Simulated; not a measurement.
**C2HNaO (SMILES O=C=[CH][Na]): density, localisation and related maps**

The calculation's input:

```
crystal:
  periodic: [false, false, false]
  atoms:
    - {symbol: C, position_ang: [-0.197155, 0.484228, -0.008818]}
    - {symbol: C, position_ang: [-0.758540, 1.493126, 0.601360]}
    - {symbol: Na, position_ang: [1.180660, -0.664358, 1.362044]}
    - {symbol: O, position_ang: [-1.208251, 2.383819, 1.268657]}
    - {symbol: H, position_ang: [-0.360908, 0.211112, -1.057504]}
basis:
  gaussian:
    orbitals: def2-TZVPD
total_charge: 0
hamiltonian:
  xc: pbe0
output:
  forces: true
  orbitals: {seedname: orbitals}
```

Run with:

```sh
dft run input.yaml --threads 1 --pin off --max-ram 2610MiB --events-out events.jsonl --progress --plain --runs-dir runs
```

Geometry: BLYP-D3(BJ)/def2-SVP.

Level of theory: isolated molecule in a Gaussian basis; Kohn-Sham density functional theory, functional PBE0.

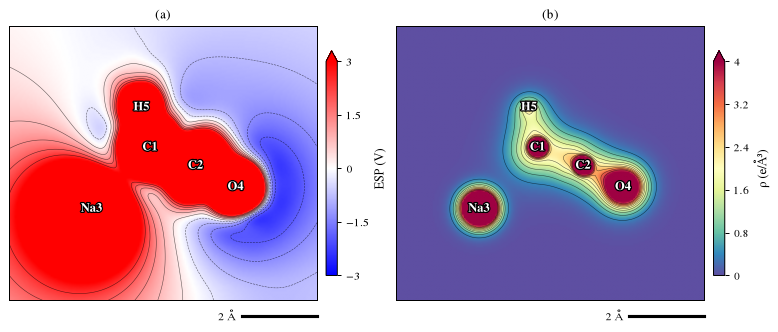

Figure 1. (a) electrostatic potential; (b) total electron density on the molecular plane.

What does the map show?

Answer.
- The plane passes through C, Na, O and H nuclei.
- C–O (1.20 Å): ρ at the midpoint is about 3.4 e/Å³.
- C–C (1.31 Å): ρ is about 2.3 e/Å³ halfway.
- C–Na (2.26 Å): ρ is about 0.28 e/Å³ halfway.
- C–H (1.10 Å): ρ at the midpoint is about 1.9 e/Å³.
- In this plane, outside the dense part of the molecule, the potential is most negative (−2.4 V) near O4.

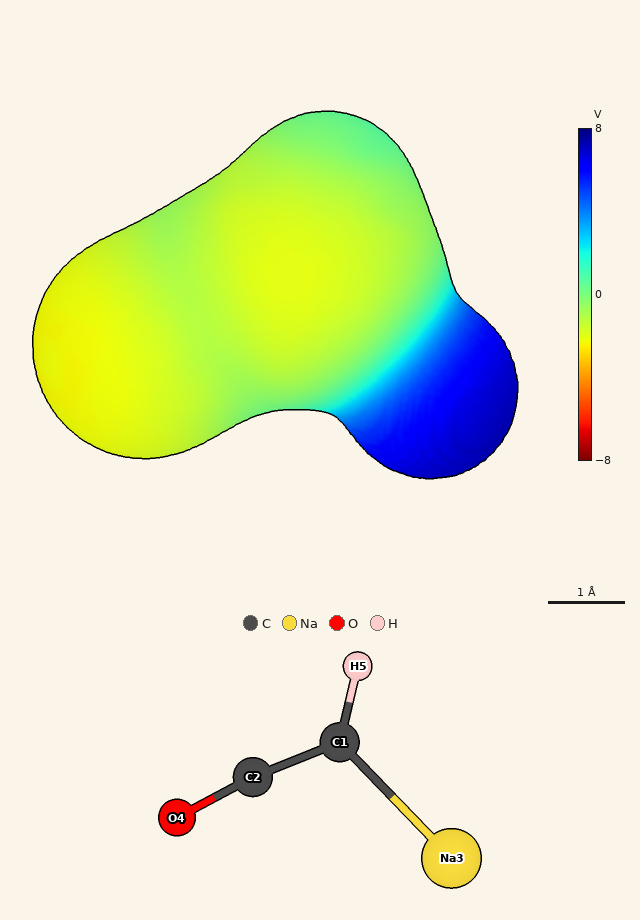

Figure 2. The electrostatic potential painted on the density surface at 0.004 e/bohr³, seen across its widest extent; red is negative and blue positive. The bare structure is drawn below in the same view.

Where is the surface potential most negative and most positive?

Answer. The most negative region (about −2.4 V, or −55 kcal/mol for a unit charge) lies over O4, the most positive (about +7.3 V, or +168 kcal/mol for a unit charge) over Na3. O4 is a likely acceptor of a hydrogen bond.

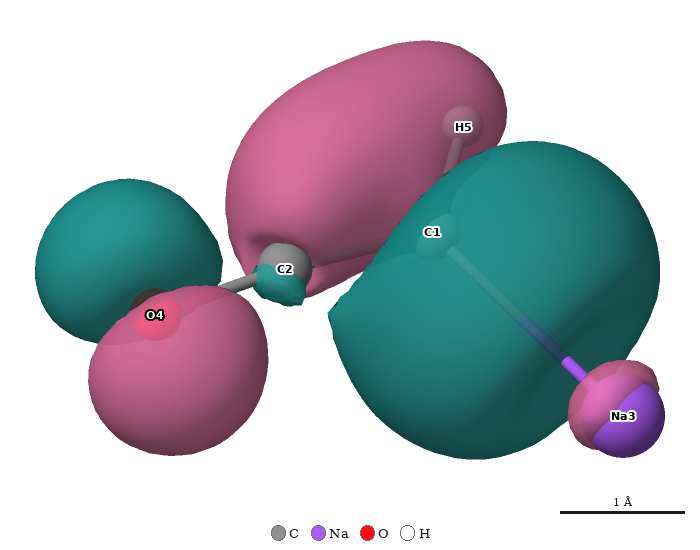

Figure 3. The HOMO−1 at ±0.1 Å⁻³ᐟ² (teal and pink are the two phases), seen at a tilt.

Where does this orbital lie, and at what energy?

Answer. Its weight (Hirshfeld) is mainly on C1 (about 50 %), O4 (about 20 %), C2 (about 15 %) and Na3 (about 10 %); it is symmetric in the molecular plane (an in-plane orbital: σ, lone-pair or in-plane π type). Its energy is −6.20 eV.

Cost: the run behind this (5 atoms in its input) took 3.9 s of wall time on one thread of Intel Xeon Platinum 8375C (Ice Lake). The host was shared with other jobs. The program was a development build.
